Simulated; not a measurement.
```sh
dft run in.yaml --threads 2 --pin off --events-out ev --progress --plain --max-ram 4352MiB
```

```yaml
crystal:
  periodic: [false, false, false]
  atoms:
    - {symbol: Ga, position_ang: [0.992290, 0.800716, 0.956062]}
    - {symbol: Se, position_ang: [-0.495310, -0.361121, -1.092265]}
    - {symbol: H, position_ang: [-0.231405, -1.656573, -0.466760]}
    - {symbol: H, position_ang: [-1.697102, 0.028347, -0.355332]}
    - {symbol: H, position_ang: [-1.594333, -1.249947, -2.099126]}
    - {symbol: H, position_ang: [2.417711, 0.248061, 1.443410]}
    - {symbol: H, position_ang: [0.669177, 2.246611, 1.572852]}
basis:
  gaussian: {orbitals: def2-TZVPP}
correlation: {method: ccsd_t}
```

Work out the structure from the coordinates.

The molecule is GaH₅Se. Coordination: 1 Ga trigonal planar; 1 Se see-saw.

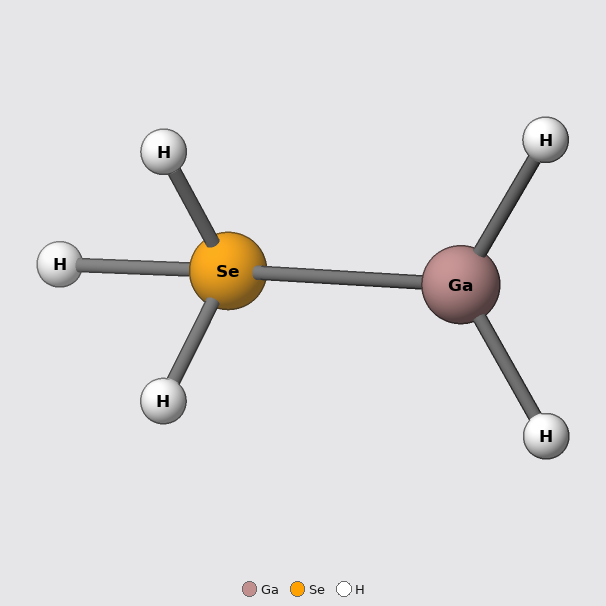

Run time: the CCSD(T)/def2-TZVPP run behind this (7 atoms in its input) took 58 s of wall time on 2 threads of Arm Neoverse V1. The host was shared, so the time is rough. The program was a development build.
